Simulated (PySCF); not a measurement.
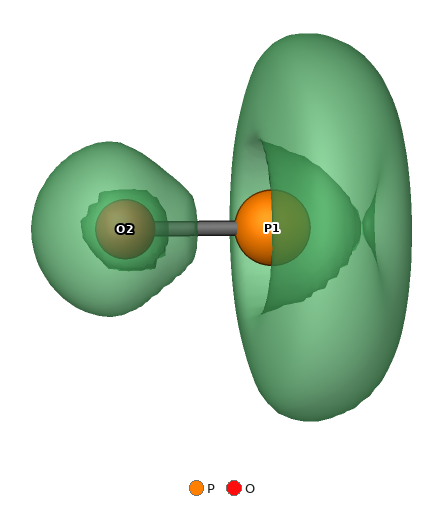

Figure. PO (charge −1, triplet). Isosurface of the electron localisation function at 0.75 (green), seen from one side. Only the valence region is drawn (cores and ρ < 0.01 e/Å³ removed).

These are results of PBE0/aug-cc-pVDZ(-PP), non-relativistic Hamiltonian with scalar-relativistic core potentials where named, at a bond length of 1.559 Å in PySCF, not measurements.

```yaml
atoms:
  - { symbol: P, position_ang: [0.0000, 0.0000, -0.5309] }
  - { symbol: O, position_ang: [0.0000, 0.0000, 1.0281] }
```

Describe the localisation domains.

At this value the surface marks out one ring or bowl of non-bonding electrons around P and one region wrapped around O (its lone pairs, merged into a ring or cap).

Values along some short contacts:
P–O (1.56 Å): the ELF peaks at about 0.85 between the atoms, as expected for a polar covalent bond.
